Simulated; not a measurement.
| atom | x (Å) | y (Å) | z (Å) |
| --- | --- | --- | --- |
| C | -0.4904 | -0.2324 | 0.1325 |
| C | -0.5570 | 1.1042 | 0.8879 |
| C | -0.1815 | 0.8349 | 2.3466 |
| O | 0.9003 | -0.0789 | 2.3849 |
| P | 2.9357 | -0.5405 | -0.0856 |
| Si | 1.0012 | -1.0112 | 0.9879 |
| H | 2.8256 | -1.6878 | -0.9342 |
| H | 3.7428 | -1.2245 | 0.8751 |
| H | 0.8679 | -2.4646 | 1.3057 |
| H | -1.3877 | -0.8452 | 0.3247 |
| H | -0.4019 | -0.1025 | -0.9558 |
| H | -1.5461 | 1.5847 | 0.8149 |
| H | 0.1763 | 1.8050 | 0.4539 |
| H | -1.0443 | 0.4091 | 2.8947 |
| H | 0.1140 | 1.7602 | 2.8669 |

Geometry: PBE0-D3(BJ)/def2-SVP.

Computed with isolated molecule in a Gaussian basis; Kohn-Sham density functional theory, functional PBE0.

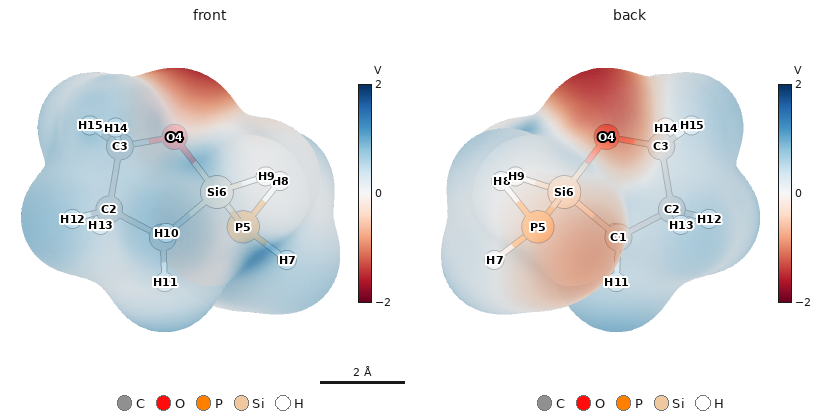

C₃H₉OPSi. The electrostatic potential painted on the density surface at 0.002 e/bohr³, seen from the front and from behind; the colour scale runs from red (negative) to blue (positive).

Question: Which sites attract a positive test charge, and which a negative one?

Answer: A positive charge is drawn to the negative regions and a negative charge to the positive ones. The most negative region (about −1.5 V, or −35 kcal/mol for a unit charge) lies over O4, the most positive (about +1.2 V, or +28 kcal/mol for a unit charge) over Si6. O4 is a likely acceptor of a hydrogen bond.

The run behind this (15 atoms in its input) took 4.2 s (wall time) on 4 threads of Arm Neoverse V2. Launch command: `dft run input.yaml --threads 4 --pin off --max-ram 7830MiB --events-out events.jsonl --progress --plain --runs-dir runs`. The host was shared with other jobs. The program was a development build.
